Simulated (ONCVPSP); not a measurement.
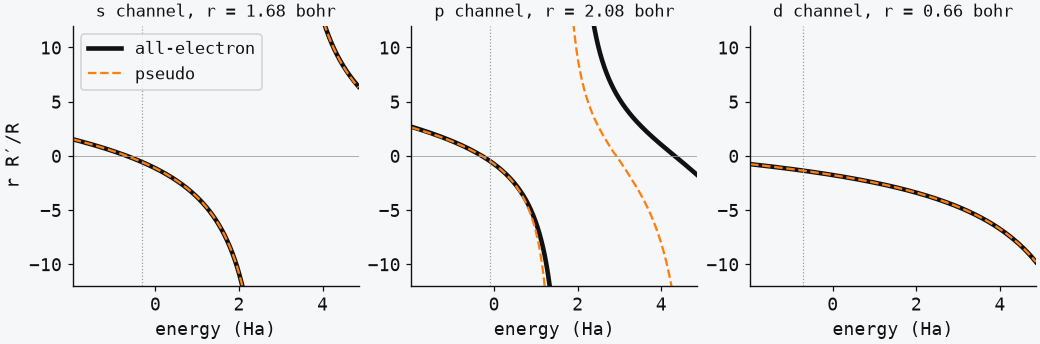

Logarithmic derivatives r R′/R at the test radius against energy, all-electron atom (solid) and pseudo-atom (dashed). Here R(r) is the radial function. The dotted line marks the reference energy of the channel.

* Element: gallium
* Generator: ONCVPSP 4.0.1
* Type: optimised norm-conserving Vanderbilt (ONCV)
* Functional: PBEsol
* Relativity: scalar-relativistic
* Frozen core: [Ar]
* Valence charge: 13
* Reference configuration: 3d10 4s2 4p1
* Partial waves: 4s: rc 1.65 bohr, ncon 4, nbas 8, qcut 3.3 1/bohr, 3 projectors, debl 1.7 Ha; 4p: rc 2.05 bohr, ncon 3, nbas 8, qcut 4.6 1/bohr, 1 projector; 3d: rc 0.65 bohr, ncon 4, nbas 8, qcut 13.2 1/bohr, 2 projectors, debl 3.7 Ha
* Local potential: polynomial inside 0.40 bohr (lpopt 5, dvloc0 2 Ha)
* Core correction: Teter function, fcfact 4.5, rcfact 1.75

Question: List the energies at which the logarithmic derivative diverges.

Answer: s: all-electron at 3.0 Ha, pseudo at 3.0 Ha; p: all-electron at 1.8 Ha, pseudo at 1.6 Ha; d: all-electron at no energy in the range, pseudo at no energy in the range.

Question: Where do the curves cross zero?

Answer: s: all-electron -0.7 Ha, pseudo -0.7 Ha; p: all-electron -0.3 and 4.3 Ha, pseudo -0.3 and 2.9 Ha; d: all-electron nowhere, pseudo nowhere.

The potential isn't sound: its ghost test gives GHOST(-) flagged for s at -32522.8 eV, s at -145.5 eV, p at -294.2 eV; GHOST(+) flagged for s at 181.4 eV (flags above 300 eV left out).

Run time: the ONCVPSP run behind this took 4 s (wall time) on one thread (processor not recorded).
